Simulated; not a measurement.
## Electronic structure of Br$_{2}$Cl$_{2}$Sn in real space

```xyz
5

Cl   -0.7602   -0.2208    2.1534
Sn    0.0171   -0.0239    0.0040
Cl    1.9168   -1.2946   -0.1930
Br   -1.6739   -0.8449   -1.5494
Br    0.5502    2.3107   -0.4562
```

Geometry: PBE0-D4/def2-TZVP; core potentials replace the inner electrons of Sn.

All numbers below come from RKS PBE0-D4/def2-TZVPP.

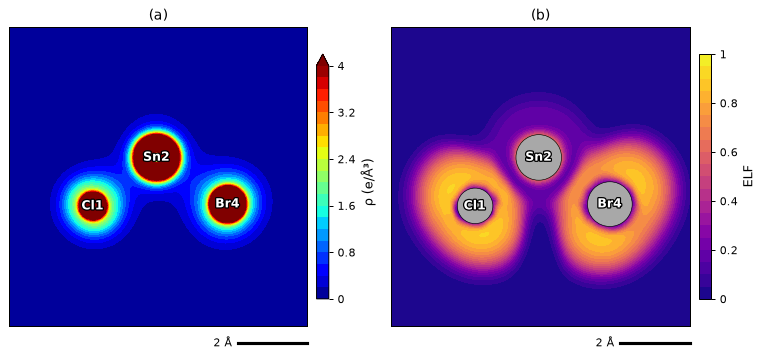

Figure 1. (a) electron density; (b) ELF on the plane of atoms Cl1, Sn2 and Br4. Grey discs cover the atomic cores in the ELF map.

Describe what can be read from this map.

Answer. The plane passes through Cl, Sn and Br nuclei. Sn–Cl (2.29 Å): the density is about 0.66 e/Å³ at the midpoint; the ELF peaks at about 0.80 in the valence shell of Cl, 0.8 Å from its nucleus, and drops to about 0.15 between the two atoms. Sn–Br (2.44 Å): the density is about 0.59 e/Å³ at the midpoint; the ELF peaks at about 0.75 in the valence shell of Br, 1.0 Å from its nucleus, and drops to about 0.20 between the two atoms. The ELF also peaks beside Br4 and Cl1, away from the bonds: lone-pair regions.

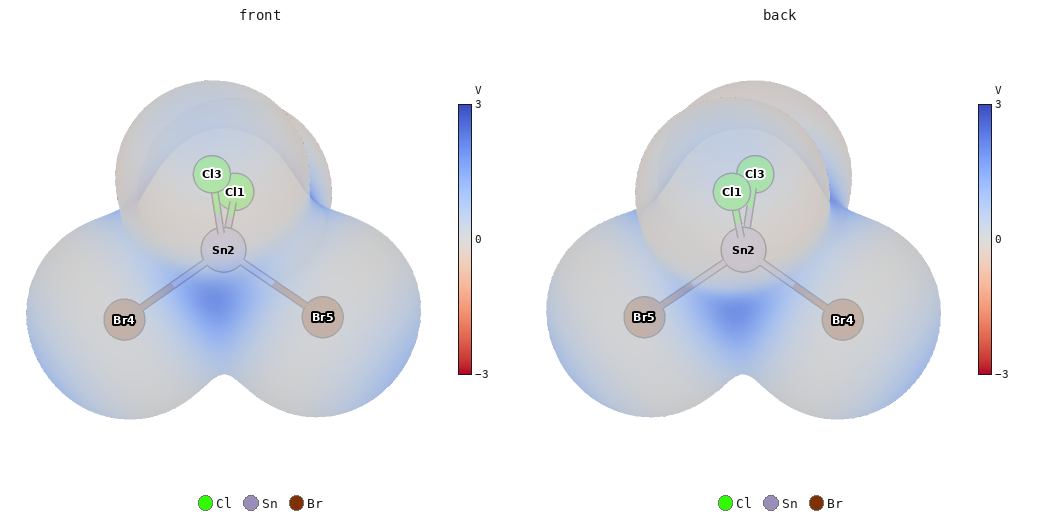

Figure 2. The electrostatic potential painted on the density surface at 0.002 e/bohr³, seen from the front and from behind; red is negative and blue positive.

Describe the electrostatic potential map.

Answer. The most negative region (about −0.1 V) lies over Cl1 and Cl3, the most positive (about +2.0 V, or +46 kcal/mol for a unit charge) over Sn2. Cl1 shows a σ-hole: about +0.4 V, or +9 kcal/mol for a unit charge at the tip opposite its bond, against about −0.1 V on its flanks. Cl3 shows a σ-hole: about +0.4 V, or +9 kcal/mol for a unit charge at the tip opposite its bond, against about −0.1 V on its flanks. Br4 shows a σ-hole: about +0.9 V, or +21 kcal/mol for a unit charge at the tip opposite its bond, against about 0.0 V on its flanks. Br5 shows a σ-hole: about +0.9 V, or +21 kcal/mol for a unit charge at the tip opposite its bond, against about 0.0 V on its flanks.

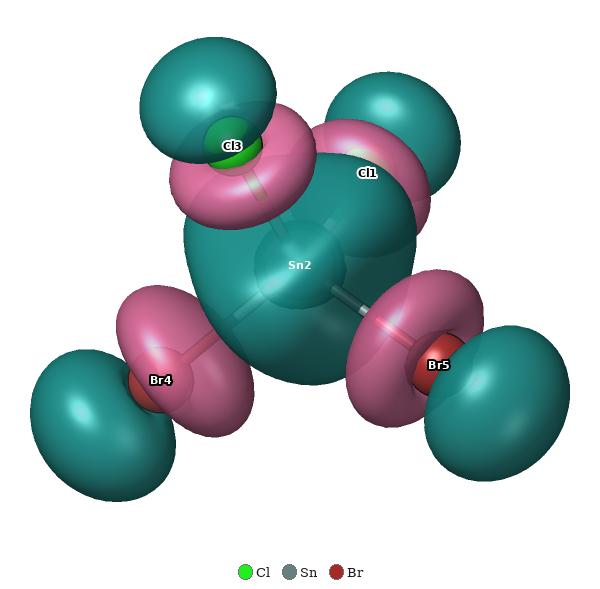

Figure 3. One frontier orbital at ±0.08 Å⁻³ᐟ² (teal and pink are the two phases), seen at a tilt.

Which orbital is it: HOMO or LUMO?

Answer. The LUMO, at −3.33 eV. Its weight (Hirshfeld) is mainly on Sn2 (about 30 %), Br4 (about 20 %), Br5 (about 20 %), Cl1 (about 15 %) and Cl3 (about 15 %).

The PBE0-D4/def2-TZVPP single point behind this (5 atoms in its input) needed 1.9 s of wall time on 4 threads of AMD EPYC 9R45. The command was `dft run in.yaml --threads 4 --pin off --events-out ev --progress --plain --max-ram 11315MiB`. The host was shared, so the time is rough. The program was a development build.
